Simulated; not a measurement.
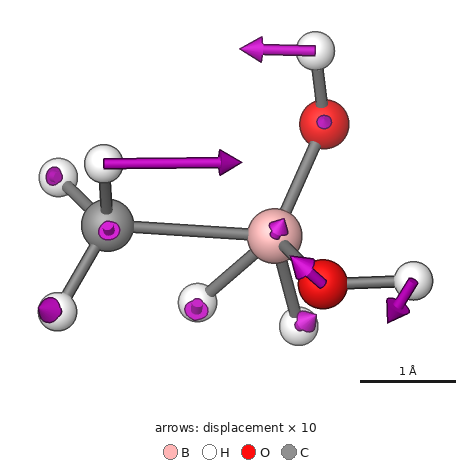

This is a constrained relaxation of CH7BO2. The starting structure is drawn; purple arrows show the displacements, 10 times their true length. The two geometries are superimposed by the best rigid fit.

Style: ball-and-stick. Shown at a tilt.

The reaction that was planned forms B1–C6, H2–H5 and breaks B1–H2, H5–C6 (atoms numbered from 1 in input order).

All numbers below come from RKS PBE0-D4/def2-SVP.

The input:
```yaml
crystal:
  periodic: [false, false, false]
  atoms:
    - {symbol: B, position_ang: [0.463100, 0.024800, -0.293000]}
    - {symbol: H, position_ang: [1.013600, -1.195700, -0.763700]}
    - {symbol: O, position_ang: [0.128500, 0.653100, -1.522300]}
    - {symbol: O, position_ang: [1.375400, 0.606800, 0.620800]}
    - {symbol: H, position_ang: [0.072400, -1.163000, -0.104500]}
    - {symbol: C, position_ang: [-0.990100, -0.358300, 0.652800]}
    - {symbol: H, position_ang: [-0.277100, 1.510500, -1.401100]}
    - {symbol: H, position_ang: [2.139700, 0.989400, 0.193200]}
    - {symbol: H, position_ang: [-1.835300, -0.691200, 0.056500]}
    - {symbol: H, position_ang: [-1.225800, 0.628000, 1.043000]}
    - {symbol: H, position_ang: [-0.864300, -1.004300, 1.518200]}
basis:
  gaussian: {orbitals: def2-SVP}
hamiltonian: {xc: pbe0, dispersion: d4}
relax: {f_tol: 0.04, max_steps: 150, escape_saddle: false, constraints: [{distance: [0, 5]}, {distance: [1, 4]}, {distance: [0, 1]}, {distance: [4, 5]}]}
```

Launched with:
```bash
dft run in.yaml --threads 4 --pin off --events-out ev --progress --plain --max-ram 9574MiB
```

Describe the change and its energy.

Answer. The energy falls by 8.53 kJ/mol in 3 geometry steps. Largest force component left free by the constraints: 1 eV/Å at the start, 0.036 eV/Å at the end. The largest move after the best rigid fit is that of H10, 0.15 Å. By element the largest moves are H 0.15 Å, O 0.05 Å, C 0.03 Å, B 0.03 Å. Some distances before and after: B1–H5 1.265 → 1.317 Å, C6–H10 1.087 → 1.102 Å, B1–O3 1.421 → 1.406 Å, B1–O4 1.416 → 1.404 Å. Among the angles between lasting bonds that change: B1–C6–H10 100.0° → 90.8°, B1–O3–H7 112.8° → 110.4°, B1–C6–H11 117.2° → 119.5°. Cost: 5.5 s on 4 threads of Arm Neoverse V1 (shared host).
